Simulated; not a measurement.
| atom | x (Å) | y (Å) | z (Å) |
| --- | --- | --- | --- |
| Al | -0.7505 | 0.2047 | 1.6126 |
| N | 1.9521 | -1.0614 | 0.4584 |
| N | -0.8062 | 0.4221 | -0.0121 |
| C | -1.3756 | 0.8617 | -1.2293 |
| H | 1.2617 | -0.6265 | -0.1601 |
| Cl | -0.5919 | -0.1750 | 3.6466 |
| H | 2.0824 | -2.0251 | 0.1631 |
| H | 2.8366 | -0.5746 | 0.3420 |
| H | -2.4825 | 0.8998 | -1.2357 |
| H | -1.0342 | 1.8777 | -1.5149 |
| H | -1.0920 | 0.1966 | -2.0706 |

Not at a stationary point (largest force 0.6 eV/Å).

The calculation used RKS PBE0-D4/def2-SVP.

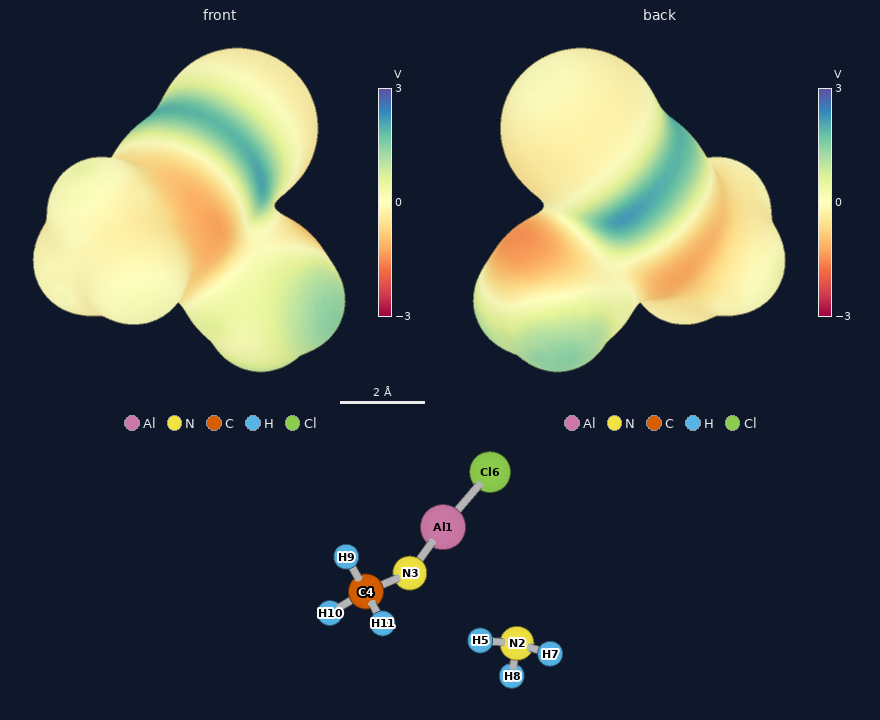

CH₃AlClN···NH₃. The electrostatic potential painted on the density surface at 0.002 e/bohr³, seen from the front and from behind; the colour scale runs from red (negative) to blue (positive). The bare structure is drawn below in the same view.

Q: Describe the electrostatic potential map.

A: The most negative region (about −1.4 V) lies over N2, the most positive (about +2.1 V) over Al1. N2 is a likely acceptor of a hydrogen bond.

Cost: the PBE0-D4/def2-SVP relaxation behind this (11 atoms in its input) took 15 s of wall time on 2 threads of Intel Xeon 6975P-C (Granite Rapids), with a peak memory of 0.27 GiB. The host was shared with other jobs. The program was a development build.
